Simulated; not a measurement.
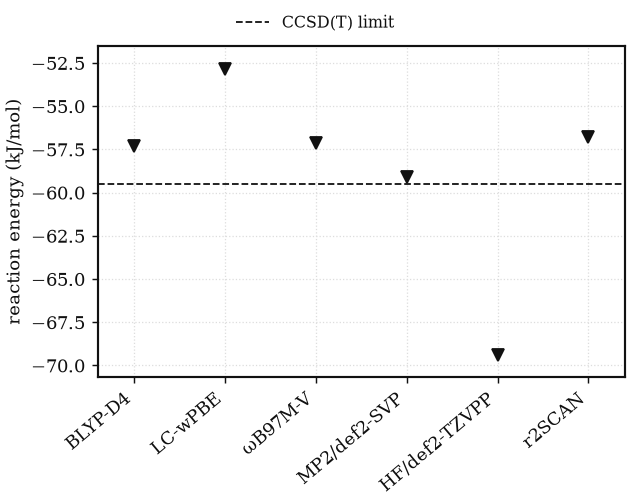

Electronic reaction energy of SiNH₅ (N[SiH3]) + GaH₃O ([OH][GaH2]) → GaSiH₅O ([SiH3][O][GaH2]) + NH₃ (N) (SMILES in brackets) at several levels (functionals in def2-TZVPP unless a basis is named), isolated molecules at PBE0-D4 triple-zeta geometries, minima by their frequencies, no zero-point or thermal terms. The line is frozen-core CCSD(T) at the basis limit (MP2 extrapolated from triple and quadruple zeta, plus CCSD(T) less MP2 in a smaller set). No dispersion term is added to LC-wPBE and r2SCAN. The distance of MP2/def2-SVP to the limit includes basis error.

> Which level comes closest to the line (CCSD(T) limit), and which misses most?

Closest MP2/def2-SVP (−59.1 kJ/mol), against −59.5 kJ/mol; farthest HF/def2-TZVPP (−69.4 kJ/mol).

> What do zero-point energy and temperature add?

Zero-point change 0.1 kJ/mol; at 298.15 K and 1 bar the CCSD(T) limit plus thermal terms gives an enthalpy of reaction of −56.9 and a free energy of −55.9 kJ/mol (harmonic PBE0-D4 modes, ideal gas).

Note: no scalar relativity up to krypton; outer-core shells are correlated without core-valence functions, which makes the correlated values less sure.
